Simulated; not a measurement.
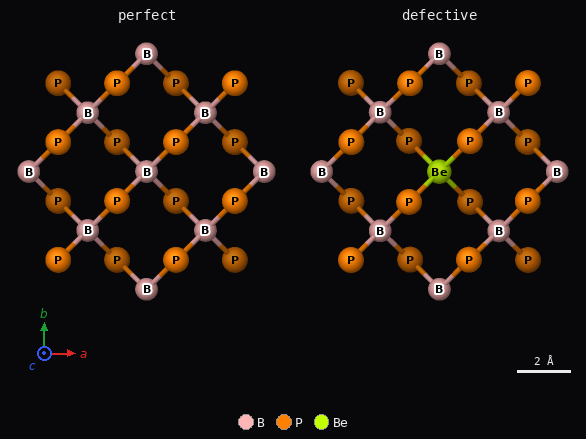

Left: perfect BP. Right: the same region with one point defect, after relaxing the atoms in a supercell of 64 sites. The picture is a ball-and-stick view of the atoms within 5.4 Å of one point, in a slice 3.4 Å thick across the line of sight, seen along the c axis.

The calculation used DFT, PBEsol, PAW, plane waves. (plane-wave cutoff 420 eV; k-point mesh 1 × 1 × 1; mesh shifted by (0.25, 0.25, 0.25); no spin polarisation) Fermi-Dirac smearing of 0.01 eV. A uniform background neutralises the charged cell. The axes drawn are those of the host's conventional cell.

### Which defect is it?

A boron atom is replaced by beryllium.

The charge state of the cell is −1.

### How does the lattice respond?

In the host the B atom has 4 P at 1.96 Å; the Be atom ends with 4 P at 2.02 to 2.03 Å. Of the host's atoms, a phosphorus atom moves furthest from its site, by 0.07 Å.

Limits of the set-up: the cell is charged, on a uniform background, and energies carry no finite-size correction.

Time and hardware: the PBEsol relaxation behind this (64 atoms in its input) took 3.1 s on one NVIDIA GB200 GPU, with 8 threads of Arm Neoverse V2. The machine was shared with other jobs. The program was a development build.
